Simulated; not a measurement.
**WO: single-point calculation (part 1 of 2)**

The run: single-point calculation of WO (2 atoms in the cell). Method and program: DFT r2SCAN+U, scalar-relativistic, plane waves, PAW, Ueff = 6.2 eV on W d.

The structure was built on a prototype by a generator; it need not be a known phase. The run did not end well. It belongs to a series of runs on one base structure; here: exchange couplings about the order: large parallel starting moments. Figures and captions count atoms from 1; the log counts them from 0 in places.

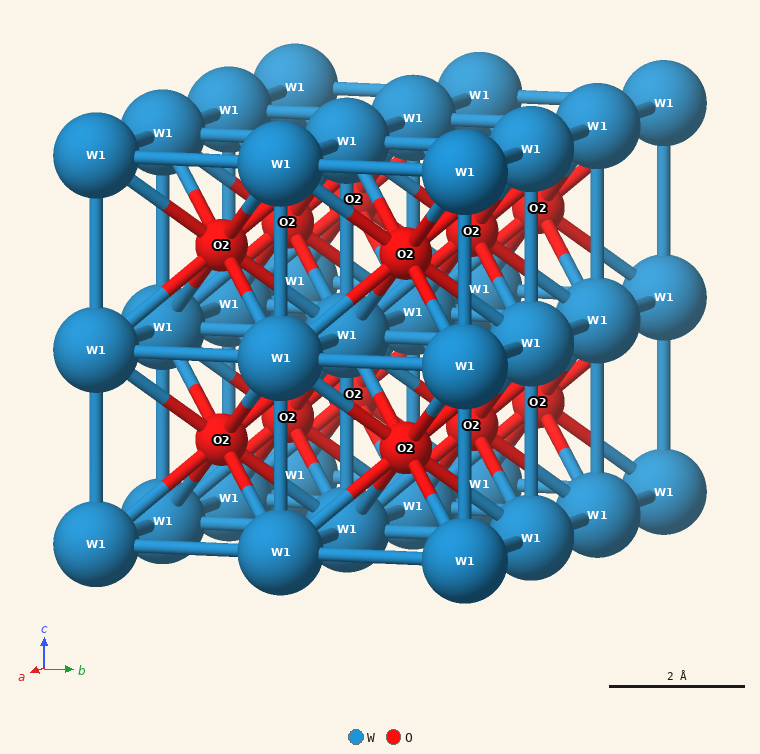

The structure (ball-and-stick view of the cell of the calculation, repeated 3 × 2 × 2, seen slightly off an axis; atoms are numbered from 1 in the order of the input). An atom can appear more than once, as a periodic image.

## The input
```yaml
crystal:
  lattice:
    - [2.9145613536, 0.0, 0.0]
    - [0.0, 2.9145613536, 0.0]
    - [0.0, 0.0, 2.9145613536]
  atoms:
    - { symbol: W, position: [0.0, 0.0, 0.0], spin: 2.5 }
    - { symbol: O, position: [0.5, 0.5, 0.5] }
basis:
  ecutwfc: 500
kpoints:
  mp_grid: { grid: [14, 14, 14] }
hamiltonian:
  xc: r2scan
  hubbard: { sites: [{ species: W, l: d, u_eff: 6.2 }] }
scf:
  occupations: { method: fermi_dirac, width: 0.05 }
output:
  forces: true
  stress: true
  eigenvalues: true
  populations: true
  eigenstates:
    nscf_kmesh: { grid: [16, 16, 16] }
    top_band: c20
    exchange_couplings: { magnetic: [{ species: W }] }
magnetization:
  spin_polarized: true
```

Run on 1 thread of Oxide Virtual Turin-like (Zen 5), 32 GiB of memory available, shared host.

Launch command:
```bash
dft run input.yaml --threads 1 --pin off --max-ram 2560MiB --backend cpu --events-out ev --progress --plain --runs-dir out
```

## Log
```
W: projections on atomic orbitals take those of the free atom [Kr 4d10 4f14] 5s2 5p6 5d4 6s2, of charge +0.00 (hamiltonian.pseudopotentials.projection_atoms); the dataset's partial waves leave at most 6.5e-5 of an orbital's norm unspanned inside its sphere
O: projections on atomic orbitals take those of the free atom [He] 2s2 2p4, of charge +0.00 (hamiltonian.pseudopotentials.projection_atoms); the dataset's partial waves leave at most 1.9e-8 of an orbital's norm unspanned inside its sphere
Engine: dft, x86_64-unknown-linux-gnu
Pseudopotentials: kind: paw
Pseudopotential: W, paw, valence charge 14, recommended cutoff 500 eV (meta_gga), W.paw
Pseudopotential: O, paw, valence charge 6, recommended cutoff 500 eV (meta_gga), O.paw
Functional definition: r2SCAN
  parameter k0 = 0.174
  parameter k1 = 0.065
  parameter a1 = 4.9479
  exchange = r2scan_x(k0 = k0, k1 = k1, a1 = a1)
  correlation = r2scan_c
Crystal: 2 atoms, lattice volume = 24.758 Å³
Basis set: ecut = 500 eV, 619 PW (Γ), exchange–correlation on 96×96×96 points (64 copies of the dense FFT grid, shifted against one another)
Bands: 16, of which v1, the nominal top of the filled ones, is band 10 counted from 1 (9 counted from 0)
Symmetry: 48 space group operations
Space group: Pm-3m (ITA 221), of the structure as read, at distance tolerance 2.9e-5 Å
Magnetic group: BNS 221.92 (UNI 1594), of the structure as read, at distance tolerance 2.9e-5 Å
k-points: 120 of 2744
Non-local potential: W, projectors of the file, l = 0: 3, l = 1: 2, l = 2: 2, l = 3: 1
Non-local potential: O, projectors of the file, l = 0: 2, l = 1: 2, l = 2: 1
PAW form: soft (Blöchl's): semilocal exchange-correlation on the pseudo side does not see the compensation charge
PAW frozen core: W, regenerated for the run's functional (the file was generated under x = pbe(κ = 0.804, μ = 0.2195149727645171), c = pbe(β = 0.06672455060314922))
PAW frozen core: O, regenerated for the run's functional (the file was generated under x = pbe(κ = 0.804, μ = 0.2195149727645171), c = pbe(β = 0.06672455060314922))
PAW one-centre angular grid: W, 590 points (default); XC on 160 Gauss nodes
PAW one-centre angular grid: O, 302 points (default); XC on 160 Gauss nodes
Initial density: superposition of atomic densities (chi_scale 0.1, normalization cell, long waves kept (reshape's long-wave potential 0.00 eV rms))
Starting moments: Σ|m| = 2.5 μB on 1 of 2 sites
Initial wavefunctions: pseudopotential atomic-orbital guess
Functional: x = r2scan, c = r2scan; τ floored in thin density (d = 2e-4 eV/Å³)
iter 1 solved again at ethr=2.61e-3 eV; its pass at ethr=3.10e-3 eV (dr2=5.21e-1 eV) is discarded
SCF iter   1: F=—  HF=-10954.740837 eV  |F-HF|=—  |Δ(HF+E_count)|=         —  Δρ=5.88e-2 (↑4.70e-2 ↓5.88e-2)  dr2=5.22e-1  dr2_τ=7.85e-2  dr2_m=4.80e-1  M=2.744 μB ∫|m|=2.936 μB  β_m=1.00  ethr=2.61e-3  ⟨swp⟩=1.0  Hψ=24470  notcnv=0
preconditioner: auto → none  [metal: Δε(μ)=0.005 eV  Ē_g=13.119 eV  σ=0.050 eV  W_gap=0.03  n_scr=6 (ndim 8)  ℏωp=25.9 eV  f_vac=0.000  D(μ)=1.96/eV (n_scr^D=26)  sad-step TF]
SCF iter   2: F=—  HF=-10955.724297 eV  |F-HF|=—  |Δ(HF+E_count)|=   9.83e-1  Δρ=2.09e-2 (↑2.09e-2 ↓1.70e-2)  dr2=1.57e-1  dr2_τ=4.68e-3  dr2_m=3.36e-2  M=3.081 μB ∫|m|=3.323 μB  β_m=1.00  ethr=2.61e-3  ⟨swp⟩=2.4  Hψ=7537  notcnv=0  κ⁻¹=1.0e0(r=1)
SCF iter   3: F=—  HF=-10955.941808 eV  |F-HF|=—  |Δ(HF+E_count)|=   2.18e-1  Δρ=1.69e-2 (↑1.69e-2 ↓1.25e-2)  dr2=6.07e-2  dr2_τ=3.94e-3  dr2_m=3.23e-2  M=3.463 μB ∫|m|=3.676 μB  β_m=1.00  ethr=7.84e-4  ⟨swp⟩=2.2  Hψ=6906  notcnv=0  defer=136  κ⁻¹=4.7e-2(r=2)
SCF iter   4: F=—  HF=-10956.169515 eV  |F-HF|=—  |Δ(HF+E_count)|=   2.28e-1  Δρ=1.26e-2 (↑1.16e-2 ↓1.26e-2)  dr2=1.45e-2  dr2_τ=3.36e-3  dr2_m=2.77e-2  M=3.833 μB ∫|m|=4.011 μB  β_m=1.00  ethr=3.03e-4  ⟨swp⟩=2.6  Hψ=7661  notcnv=0  defer=138  κ⁻¹=7.1e-4(r=3)
SCF iter   5: F=—  HF=-10956.409956 eV  |F-HF|=—  |Δ(HF+E_count)|=   2.40e-1  Δρ=9.94e-3 (↑9.94e-3 ↓6.19e-3)  dr2=2.51e-2  dr2_τ=1.55e-3  dr2_m=9.48e-3  M=3.987 μB ∫|m|=4.210 μB  β_m=1.00  ethr=7.24e-5  ⟨swp⟩=2.5  Hψ=8045  notcnv=0  defer=145  κ⁻¹=2.9e-4(r=4)
SCF iter   6: F=—  HF=-10956.540622 eV  |F-HF|=—  |Δ(HF+E_count)|=   1.31e-1  Δρ=6.09e-3 (↑6.09e-3 ↓1.61e-3)  dr2=1.56e-2  dr2_τ=1.61e-4  dr2_m=1.45e-3  M=3.995 μB ∫|m|=4.263 μB  β_m=1.00  ethr=7.24e-5  ⟨swp⟩=3.1  Hψ=7760  notcnv=0  defer=146  κ⁻¹=1.9e-5(r=5)
SCF iter   7: F=—  HF=-10956.620834 eV  |F-HF|=—  |Δ(HF+E_count)|=   8.02e-2  Δρ=1.10e-2 (↑1.10e-2 ↓5.38e-3)  dr2=7.66e-2  dr2_τ=6.24e-4  dr2_m=2.19e-3  M=3.996 μB ∫|m|=4.319 μB  β_m=1.00  ethr=7.24e-5  ⟨swp⟩=2.2  Hψ=6011  notcnv=0  defer=150  κ⁻¹=1.3e-5(r=6)
SCF iter   8: F=—  HF=-10956.645161 eV  |F-HF|=—  |Δ(HF+E_count)|=   2.43e-2  Δρ=3.23e-3 (↑3.23e-3 ↓2.03e-3)  dr2=8.84e-3  dr2_τ=2.59e-4  dr2_m=2.08e-4  M=3.997 μB ∫|m|=4.329 μB  β_m=1.00  ethr=7.24e-5  ⟨swp⟩=2.1  Hψ=6672  notcnv=0  defer=150  κ⁻¹=2.8e-6(r=7)
SCF iter   9: F=—  HF=-10956.667319 eV  |F-HF|=—  |Δ(HF+E_count)|=   2.22e-2  Δρ=4.91e-3 (↑4.91e-3 ↓2.20e-3)  dr2=1.74e-2  dr2_τ=1.04e-4  dr2_m=4.84e-4  M=3.999 μB ∫|m|=4.355 μB  β_m=1.00  ethr=4.42e-5  ⟨swp⟩=1.0  Hψ=4036  notcnv=0  defer=150  κ⁻¹=5.1e-8(r=8)
SCF iter  10: F=—  HF=-10956.680250 eV  |F-HF|=—  |Δ(HF+E_count)|=   1.29e-2  Δρ=5.88e-3 (↑5.88e-3 ↓3.08e-3)  dr2=2.78e-2  dr2_τ=1.28e-4  dr2_m=5.06e-4  M=3.999 μB ∫|m|=4.376 μB  β_m=1.00  ethr=4.42e-5  ⟨swp⟩=1.0  Hψ=3956  notcnv=0  defer=150  κ⁻¹=1.6e-7(r=8)
SCF iter  11: F=—  HF=-10956.681068 eV  |F-HF|=—  |Δ(HF+E_count)|=   8.18e-4  Δρ=3.05e-3 (↑3.05e-3 ↓2.34e-3)  dr2=1.00e-2  dr2_τ=5.71e-5  dr2_m=7.05e-5  M=3.999 μB ∫|m|=4.379 μB  β_m=1.00  ethr=4.42e-5  ⟨swp⟩=2.4  Hψ=5946  notcnv=0  defer=150  κ⁻¹=1.5e-8(r=8)
SCF iter  12: F=—  HF=-10956.681670 eV  |F-HF|=—  |Δ(HF+E_count)|=   6.02e-4  Δρ=8.21e-4 (↑8.11e-4 ↓8.21e-4)  dr2=3.78e-4  dr2_τ=7.72e-5  dr2_m=5.06e-5  M=3.999 μB ∫|m|=4.374 μB  β_m=1.20  ethr=4.42e-5  ⟨swp⟩=2.6  Hψ=6547  notcnv=0  defer=153
Mixer restart at iter 12: flushing history
spin-set hold released at iteration 12 (site moments contracting): the magnetisation degrees of freedom join the quasi-Newton model from the next iteration; the mixer history was flushed
SCF iter  13: F=—  HF=-10956.683281 eV  |F-HF|=—  |Δ(HF+E_count)|=   1.61e-3  Δρ=3.78e-4 (↑3.23e-4 ↓3.78e-4)  dr2=3.78e-5  dr2_τ=5.21e-6  dr2_m=6.19e-6  M=3.999 μB ∫|m|=4.377 μB  β_m=1.20  ethr=1.89e-6  ⟨swp⟩=2.0  Hψ=5104  notcnv=0  defer=153  κ⁻¹=1.0e0(r=1)
SCF iter  14: F=—  HF=-10956.684370 eV  |F-HF|=—  |Δ(HF+E_count)|=   1.09e-3  Δρ=4.36e-4 (↑4.36e-4 ↓1.82e-4)  dr2=5.14e-5  dr2_τ=6.40e-6  dr2_m=1.04e-5  M=3.999 μB ∫|m|=4.384 μB  β_m=1.20  ethr=1.89e-7  ⟨swp⟩=2.2  Hψ=5444  notcnv=0  defer=155  κ⁻¹=4.0e-1(r=2)
SCF iter  15: F=—  HF=-10956.684970 eV  |F-HF|=—  |Δ(HF+E_count)|=   6.01e-4  Δρ=1.77e-4 (↑1.48e-4 ↓1.77e-4)  dr2=1.92e-5  dr2_τ=2.90e-7  dr2_m=5.22e-7  M=3.999 μB ∫|m|=4.391 μB  β_m=1.20  ethr=1.89e-7  ⟨swp⟩=2.3  Hψ=5443  notcnv=0  defer=155  κ⁻¹=7.9e-2(r=3)
SCF iter  16: F=—  HF=-10956.685028 eV  |F-HF|=—  |Δ(HF+E_count)|=   5.79e-5  Δρ=1.08e-4 (↑1.08e-4 ↓1.08e-4)  dr2=5.80e-6  dr2_τ=1.35e-7  dr2_m=7.36e-8  M=3.999 μB ∫|m|=4.393 μB  β_m=1.20  ethr=9.58e-8  ⟨swp⟩=2.0  Hψ=4995  notcnv=0  defer=155  κ⁻¹=5.9e-3(r=4)
SCF iter  17: F=—  HF=-10956.685050 eV  |F-HF|=—  |Δ(HF+E_count)|=   2.17e-5  Δρ=5.87e-5 (↑5.87e-5 ↓4.43e-5)  dr2=6.15e-7  dr2_τ=2.08e-8  dr2_m=2.38e-8  M=3.999 μB ∫|m|=4.394 μB  β_m=1.20  ethr=2.90e-8  ⟨swp⟩=2.5  Hψ=6032  notcnv=0  defer=155  κ⁻¹=7.9e-4(r=5)
SCF iter  18: F=—  HF=-10956.685057 eV  |F-HF|=—  |Δ(HF+E_count)|=   6.73e-6  Δρ=3.34e-5 (↑3.34e-5 ↓3.05e-5)  dr2=3.18e-7  dr2_τ=6.42e-9  dr2_m=1.18e-8  M=3.999 μB ∫|m|=4.394 μB  β_m=1.20  ethr=3.08e-9  ⟨swp⟩=2.0  Hψ=5419  notcnv=0  defer=155  κ⁻¹=3.4e-4(r=6)
SCF iter  19: F=—  HF=-10956.685059 eV  |F-HF|=—  |Δ(HF+E_count)|=   2.11e-6  Δρ=9.04e-6 (↑9.04e-6 ↓8.16e-6)  dr2=2.89e-8  dr2_τ=1.13e-9  dr2_m=3.28e-9  M=3.999 μB ∫|m|=4.395 μB  β_m=1.20  ethr=5.00e-10  ⟨swp⟩=5.1  Hψ=15690  notcnv=0  κ⁻¹=3.8e-5(r=7)
SCF iter  20: F=—  HF=-10956.685059 eV  |F-HF|=—  |Δ(HF+E_count)|=   1.92e-7  Δρ=6.68e-6 (↑6.68e-6 ↓6.20e-6)  dr2=1.27e-8  dr2_τ=7.33e-10  dr2_m=2.13e-9  M=3.999 μB ∫|m|=4.394 μB  β_m=1.20  ethr=1.44e-10  ⟨swp⟩=3.3  Hψ=9650  notcnv=0  κ⁻¹=8.8e-6(r=8)
SCF iter  21: F=-10956.685059 eV  HF=-10956.685059 eV  |F-HF|=8.80e-9  |Δ(HF+E_count)|=   2.72e-7  Δρ=1.35e-6 (↑1.35e-6 ↓1.31e-6)  dr2=1.08e-10  dr2_τ=5.20e-11  dr2_m=3.34e-10  M=3.999 μB ∫|m|=4.394 μB  ethr=6.35e-11  ⟨swp⟩=5.0  Hψ=14673  notcnv=0
SCF 1 converged in 21 iterations: F = -10956.685059 eV  dr2 = 1.08e-10
  greatest PAW one-centre occupation: 0.999 electrons in one spin orbital (limit 2), on the W atom at site 0 (counted from 0), in its partial waves of l = 0
Symmetry: 12 space group operations
k-points: 288 of 2744
Initial density: read from a saved state, or passed on in memory by an earlier SCF of this step, an earlier step, the calling program or the single point that the run made first
Starting moments: Σ|m| = 2.5 μB on 1 of 2 sites; this step starts from the density that it was given
Initial wavefunctions: those read from a saved state, or passed on in memory by an earlier step or the calling program
iter 1 solved again at ethr=1.00e-12 eV; its pass at ethr=5.00e-6 eV (dr2=1.08e-10 eV) is discarded
SCF iter   1: F=-10956.685059 eV  HF=-10956.685059 eV  |F-HF|=8.81e-9  |Δ(HF+E_count)|=         —  Δρ=1.35e-6 (↑1.35e-6 ↓1.31e-6)  dr2=1.08e-10  dr2_τ=5.20e-11  dr2_m=3.34e-10  M=3.999 μB ∫|m|=4.394 μB  ethr=1.00e-12  ⟨swp⟩=1.0  Hψ=58063  notcnv=0
preconditioner: auto → none  [metal: Δε(μ)=0.013 eV  Ē_g=14.775 eV  σ=0.050 eV  W_gap=0.07  n_scr=6 (ndim 8)  ℏωp=25.9 eV  f_vac=0.000  D(μ)=0.84/eV (n_scr^D=6)]
SCF iter   2: F=-10956.685055 eV  HF=-10956.685053 eV  |F-HF|=1.99e-6  |Δ(HF+E_count)|=   5.98e-6  Δρ=7.76e-5 (↑7.76e-5 ↓3.90e-5)  dr2=3.83e-7  dr2_τ=7.07e-8  dr2_m=6.61e-7  M=3.999 μB ∫|m|=4.394 μB  ethr=5.00e-6  ⟨swp⟩=1.0  Hψ=41155  notcnv=0
SCF iter   3: F=-10956.685059 eV  HF=-10956.685059 eV  |F-HF|=8.69e-8  |Δ(HF+E_count)|=   5.99e-6  Δρ=1.92e-5 (↑1.92e-5 ↓2.47e-6)  dr2=1.08e-7  dr2_τ=4.13e-9  dr2_m=1.66e-8  M=3.999 μB ∫|m|=4.394 μB  ethr=1.46e-8  ⟨swp⟩=1.0  Hψ=20736  notcnv=0
SCF iter   4: F=-10956.685059 eV  HF=-10956.685059 eV  |F-HF|=4.86e-10  |Δ(HF+E_count)|=   6.47e-9  Δρ=1.52e-6 (↑1.52e-6 ↓5.90e-7)  dr2=2.77e-10  dr2_τ=2.01e-11  dr2_m=1.59e-10  M=3.999 μB ∫|m|=4.394 μB  ethr=5.00e-10  ⟨swp⟩=1.0  Hψ=20736  notcnv=0
an SCF along what the orbitals of the run's state read of its open shells (or to have them read: on a GPU, or by another smearing), with 36 of the crystal's symmetry operations given up (288 k-points in place of 120), reached no lower state that the run goes on to. This is no proof of a minimum
Symmetry: 16 space group operations
iter 1 solved again at ethr=1.00e-12 eV; its pass at ethr=5.00e-6 eV (dr2=1.08e-10 eV) is discarded
SCF iter   1: F=-10956.685059 eV  HF=-10956.685059 eV  |F-HF|=8.80e-9  |Δ(HF+E_count)|=         —  Δρ=1.35e-6 (↑1.35e-6 ↓1.31e-6)  dr2=1.08e-10  dr2_τ=5.20e-11  dr2_m=3.34e-10  M=3.999 μB ∫|m|=4.394 μB  ethr=1.00e-12  ⟨swp⟩=1.0  Hψ=58065  notcnv=0
SCF iter   2: F=-10956.884053 eV  HF=-10956.893900 eV  |F-HF|=9.85e-3  |Δ(HF+E_count)|=   2.09e-1  Δρ=6.88e-3 (↑4.77e-3 ↓6.88e-3)  dr2=1.66e-2  dr2_τ=7.83e-4  dr2_m=2.32e-3  M=3.988 μB ∫|m|=4.001 μB  ethr=7.54e-6  ⟨swp⟩=1.0  Hψ=59195  notcnv=0
SCF iter   3: F=-10956.896760 eV  HF=-10956.896738 eV  |F-HF|=2.22e-5  |Δ(HF+E_count)|=   2.84e-3  Δρ=1.02e-3 (↑1.02e-3 ↓3.58e-4)  dr2=8.22e-5  dr2_τ=1.46e-5  dr2_m=8.17e-5  M=3.989 μB ∫|m|=3.995 μB  ethr=5.00e-6  ⟨swp⟩=1.0  Hψ=29572  notcnv=0
SCF iter   4: F=-10956.896830 eV  HF=-10956.896831 eV  |F-HF|=3.42e-7  |Δ(HF+E_count)|=   9.26e-5  Δρ=8.22e-5 (↑4.00e-5 ↓8.22e-5)  dr2=1.05e-6  dr2_τ=1.38e-7  dr2_m=3.87e-7  M=3.989 μB ∫|m|=3.995 μB  ethr=1.04e-6  ⟨swp⟩=1.0  Hψ=21981  notcnv=0
SCF iter   5: F=-10956.896831 eV  HF=-10956.896831 eV  |F-HF|=1.19e-8  |Δ(HF+E_count)|=   2.59e-7  Δρ=1.13e-5 (↑1.13e-5 ↓1.47e-6)  dr2=2.11e-8  dr2_τ=1.69e-9  dr2_m=6.77e-9  M=3.989 μB ∫|m|=3.995 μB  ethr=5.00e-10  ⟨swp⟩=1.9  Hψ=24548  notcnv=0
SCF iter   6: F=-10956.896831 eV  HF=-10956.896831 eV  |F-HF|=1.17e-8  |Δ(HF+E_count)|=  1.73e-10  Δρ=1.13e-5 (↑1.13e-5 ↓1.48e-6)  dr2=2.09e-8  dr2_τ=1.68e-9  dr2_m=6.74e-9  M=3.989 μB ∫|m|=3.995 μB  ethr=1.06e-10  ⟨swp⟩=1.0  Hψ=28587  notcnv=0
SCF 2 converged in 6 iterations: F = -10956.896831 eV  dr2 = 2.09e-8
iter 1 solved again at ethr=1.05e-10 eV; its pass at ethr=3.10e-3 eV (dr2=2.09e-8 eV) is discarded
SCF iter   1: F=-10956.896831 eV  HF=-10956.896831 eV  |F-HF|=1.17e-8  |Δ(HF+E_count)|=         —  Δρ=1.13e-5 (↑1.13e-5 ↓1.48e-6)  dr2=2.09e-8  dr2_τ=1.68e-9  dr2_m=6.74e-9  M=3.989 μB ∫|m|=3.995 μB  β_m=1.20  ethr=1.05e-10  ⟨swp⟩=1.6  Hψ=48718  notcnv=0
preconditioner: auto → none  [metal: Δε(μ)=0.026 eV  Ē_g=14.602 eV  σ=0.050 eV  W_gap=0.13  n_scr=6 (ndim 8)  ℏωp=25.9 eV  f_vac=0.000  D(μ)=0.40/eV (n_scr^D=0)]
SCF iter   2: F=-10956.896831 eV  HF=-10956.896831 eV  |F-HF|=1.16e-9  |Δ(HF+E_count)|=  2.26e-10  Δρ=2.37e-6 (↑2.37e-6 ↓2.34e-6)  dr2=2.74e-9  dr2_τ=2.20e-10  dr2_m=1.46e-10  M=3.989 μB ∫|m|=3.995 μB  ethr=1.04e-10  ⟨swp⟩=4.0  Hψ=25974  notcnv=0
SCF 3 converged in 2 iterations: F = -10956.896831 eV  dr2 = 2.74e-9
Symmetry: 4 space group operations
k-points: 800 of 2744
iter 1 solved again at ethr=1.37e-11 eV; its pass at ethr=5.00e-6 eV (dr2=2.74e-9 eV) is discarded
```

The run behind this (2 atoms in its input) lasted 12 min of wall time on one thread of virtual AMD Turin (Zen 5). The machine was shared with other jobs. The program was a development build.
